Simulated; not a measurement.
Single-point calculation of Ga$_{2}$SbP

- system: Ga$_{2}$SbP (8 atoms in the cell)
- method: DFT, r2SCAN, plane waves, PAW

The structure was built on a prototype by a generator; it need not be a known phase. The run did not end well. The geometry comes from this level: r2SCAN. Figures and captions count atoms from 1; the log counts them from 0 in places.

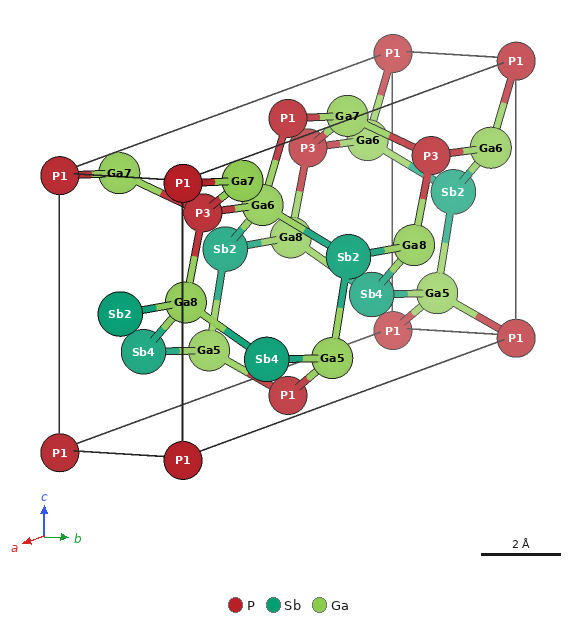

**Figure 1.** The structure (ball-and-stick view of the cell 2 times as large as that of the calculation, set on its symmetry axes, seen at an oblique angle; atoms are numbered from 1 in the order of the input). An atom can appear more than once, as a periodic image.

Input file
```yaml
crystal:
  lattice:
    - [6.7632387706, -2.0471995611, -0.0045624647]
    - [6.7632387706, 2.0471995611, -0.0045624647]
    - [-1.2343724546, 0.0, 6.9924550698]
  atoms:
    - { symbol: P, position: [0.0017114974, 0.0017114974, 0.0108056557] }
    - { symbol: Sb, position: [0.4983561383, 0.4983561383, 0.494763271] }
    - { symbol: P, position: [0.7464081579, 0.7464081579, 0.2388811007] }
    - { symbol: Sb, position: [0.2529279552, 0.2529279552, 0.7570726552] }
    - { symbol: Ga, position: [0.4495640997, 0.4495640997, 0.8389168895] }
    - { symbol: Ga, position: [0.9255798024, 0.9255798024, 0.2897206669] }
    - { symbol: Ga, position: [0.1802663188, 0.1802663188, 0.0803575175] }
    - { symbol: Ga, position: [0.6951860303, 0.6951860303, 0.5394822434] }
kpoints:
  mp_grid: { grid: [6, 6, 4] }
hamiltonian:
  xc: r2scan
scf:
  occupations: { method: fixed }
dielectric: {}
```

Hardware: 4 threads of Arm Neoverse V1, 24 GiB of memory available, shared host.

Run as:
```bash
dft run input.yaml --threads 4 --pin off --max-ram 6451MiB --backend cpu --events-out ev --progress --plain --runs-dir out
```

Output
```
Engine: dft, aarch64-unknown-linux-gnu
Pseudopotentials: kind: paw
Pseudopotential: P, paw, valence charge 5, recommended cutoff 500 eV (meta_gga), P.paw
Pseudopotential: Sb, paw, valence charge 15, recommended cutoff 500 eV (meta_gga), Sb.paw
Pseudopotential: Ga, paw, valence charge 13, recommended cutoff 500 eV (meta_gga), Ga.paw
Functional definition: r2SCAN
  parameter k0 = 0.174
  parameter k1 = 0.065
  parameter a1 = 4.9479
  exchange = r2scan_x(k0 = k0, k1 = k1, a1 = a1)
  correlation = r2scan_c
Crystal: 8 atoms, lattice volume = 193.608 Å³
Basis set: ecut = 500 eV, 4921 PW (Γ), exchange–correlation on 216×216×216 points (64 copies of the dense FFT grid, shifted against one another)
Bands: 56, of which v1, the nominal top of the filled ones, is band 46 counted from 1 (45 counted from 0)
Symmetry: 2 space group operations
k-points: 76 of 144 (irreducible under 1 space group operation, time reversal used)
Non-local potential: P, projectors of the file, l = 0: 2, l = 1: 2, l = 2: 2
Non-local potential: Sb, projectors of the file, l = 0: 2, l = 1: 2, l = 2: 2, l = 3: 2
Non-local potential: Ga, projectors of the file, l = 0: 2, l = 1: 2, l = 2: 3, l = 3: 1
PAW form: soft (Blöchl's): semilocal exchange-correlation on the pseudo side does not see the compensation charge
PAW frozen core: P, regenerated for the run's functional (the file was generated under x = pbe(κ = 0.804, μ = 0.2195149727645171), c = pbe(β = 0.06672455060314922))
PAW frozen core: Sb, regenerated for the run's functional (the file was generated under x = pbe(κ = 0.804, μ = 0.2195149727645171), c = pbe(β = 0.06672455060314922))
PAW frozen core: Ga, regenerated for the run's functional (the file was generated under x = pbe(κ = 0.804, μ = 0.2195149727645171), c = pbe(β = 0.06672455060314922))
PAW one-centre angular grid: P, 302 points (default); XC on 160 Gauss nodes
PAW one-centre angular grid: Sb, 590 points (default); XC on 160 Gauss nodes
PAW one-centre angular grid: Ga, 590 points (default); XC on 160 Gauss nodes
Initial density: superposition of atomic densities (neutral atoms: chi_scale 0, normalization atom), corrected by the library's trained network
Initial wavefunctions: pseudopotential atomic-orbital guess
Functional: x = r2scan, c = r2scan; τ floored in thin density (d = 2e-4 eV/Å³)
SCF iter   1: F=—  HF=-29680.223717 eV  |F-HF|=—  |Δ(HF+E_count)|=         —  Δρ=8.45e-3  dr2=7.90e-2  dr2_τ=1.92e-2  ethr=1.77e-3  ⟨swp⟩=5.3  Hψ=14061  notcnv=0  defer=543
preconditioner: auto → Resta (q_TF=auto, 2.410 Å⁻¹)  ε∞=3.4  [insulator: Δε(μ)=0.674 eV  Ē_g=14.627 eV  n_scr=50 (ndim 8)  ℏωp=22.6 eV  f_vac=0.037  ε∞_Penn≈3.4]
SCF iter   2: F=—  HF=-29680.251006 eV  |F-HF|=—  |Δ(HF+E_count)|=   2.73e-2  Δρ=2.17e-3  dr2=5.02e-3  dr2_τ=3.42e-4  ethr=8.59e-5  ⟨swp⟩=3.0  Hψ=7984  notcnv=0  defer=608
SCF iter   3: F=—  HF=-29680.249455 eV  |F-HF|=—  |Δ(HF+E_count)|=   1.55e-3  Δρ=1.87e-3  dr2=2.76e-3  dr2_τ=4.17e-5  ethr=5.46e-6  ⟨swp⟩=2.0  Hψ=6840  notcnv=0  defer=608
SCF iter   4: F=—  HF=-29680.249833 eV  |F-HF|=—  |Δ(HF+E_count)|=   3.78e-4  Δρ=4.14e-4  dr2=2.31e-4  dr2_τ=3.63e-6  ethr=3.00e-6  ⟨swp⟩=2.6  Hψ=5152  notcnv=0  defer=608
SCF iter   5: F=—  HF=-29680.249857 eV  |F-HF|=—  |Δ(HF+E_count)|=   2.37e-5  Δρ=7.71e-5  dr2=1.08e-5  dr2_τ=3.76e-7  ethr=2.52e-7  ⟨swp⟩=2.0  Hψ=4927  notcnv=0  defer=600
SCF iter   6: F=—  HF=-29680.249867 eV  |F-HF|=—  |Δ(HF+E_count)|=   9.67e-6  Δρ=2.64e-5  dr2=1.73e-6  dr2_τ=2.34e-8  ethr=1.18e-8  ⟨swp⟩=2.0  Hψ=6453  notcnv=0  defer=591
SCF iter   7: F=—  HF=-29680.249852 eV  |F-HF|=—  |Δ(HF+E_count)|=   1.41e-5  Δρ=1.09e-5  dr2=2.44e-7  dr2_τ=3.28e-9  ethr=1.88e-9  ⟨swp⟩=2.0  Hψ=6702  notcnv=0  defer=588
SCF iter   8: F=—  HF=-29680.249852 eV  |F-HF|=—  |Δ(HF+E_count)|=   3.90e-8  Δρ=3.03e-6  dr2=2.05e-8  dr2_τ=7.00e-10  ethr=2.66e-10  ⟨swp⟩=2.0  Hψ=6685  notcnv=0  defer=588
SCF iter   9: F=—  HF=-29680.249852 eV  |F-HF|=—  |Δ(HF+E_count)|=   1.75e-8  Δρ=8.77e-7  dr2=1.64e-9  dr2_τ=9.31e-11  ethr=2.23e-11  ⟨swp⟩=3.0  Hψ=9423  notcnv=0  defer=588
SCF iter  10: F=-29680.249852 eV  HF=-29680.249852 eV  |F-HF|=4.37e-11  |Δ(HF+E_count)|=  9.39e-10  Δρ=2.05e-7  dr2=9.74e-11  dr2_τ=3.46e-12  ethr=1.00e-12  ⟨swp⟩=11.7  Hψ=22689  notcnv=0
SCF 1 converged in 10 iterations: F = -29680.249852 eV  dr2 = 9.74e-11
  greatest PAW one-centre occupation: 0.994 electrons in one spin orbital (limit 2), on the Ga atom at site 6 (counted from 0), in its partial waves of l = 2
```

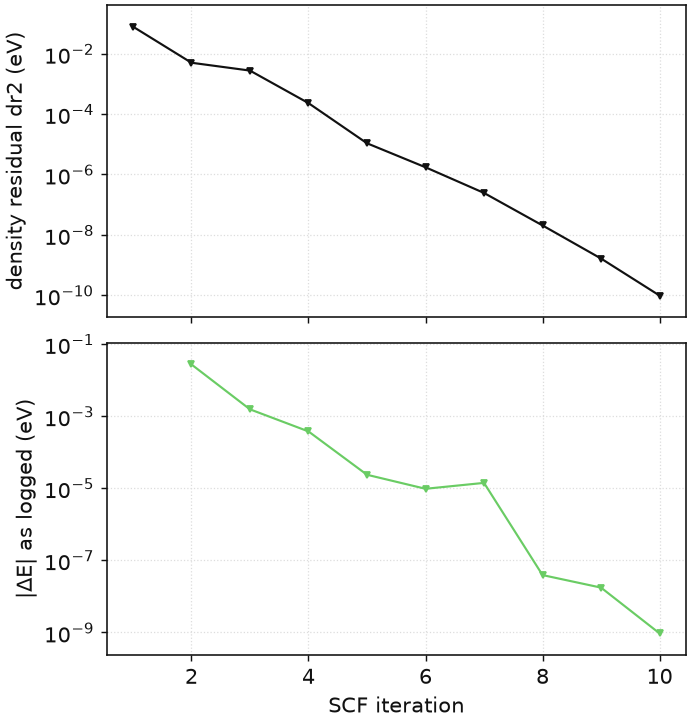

**Figure 2.** Convergence of the self-consistent field: density residual dr2 and size of the energy change against the SCF iteration. The run ended after 10 iterations.

```
NSCF: frozen V_eff on 3 k-points
DFPT response loops at Γ: preconditioner auto → Resta (q_TF=auto, 2.410 Å⁻¹)  ε∞=9.3 (no band partly filled); β = 1.00, the filter's whole step (`scf.mixing.beta` (0.50) is not read by the response loops at its default; to damp them type it under 1.00, their step now; it binds the ground state too); Broyden in place of MSR1
```

What the run reported

| quantity | value |
| --- | --- |
| outcome | stopped at the time limit |
| space group (tolerance 0.01 Å) | Cm (8) |
| wall time | 4.6 min (CPU time 18 min) |
| peak memory | 5.5 GiB |

The run was cut off by its time limit, so the output is incomplete.
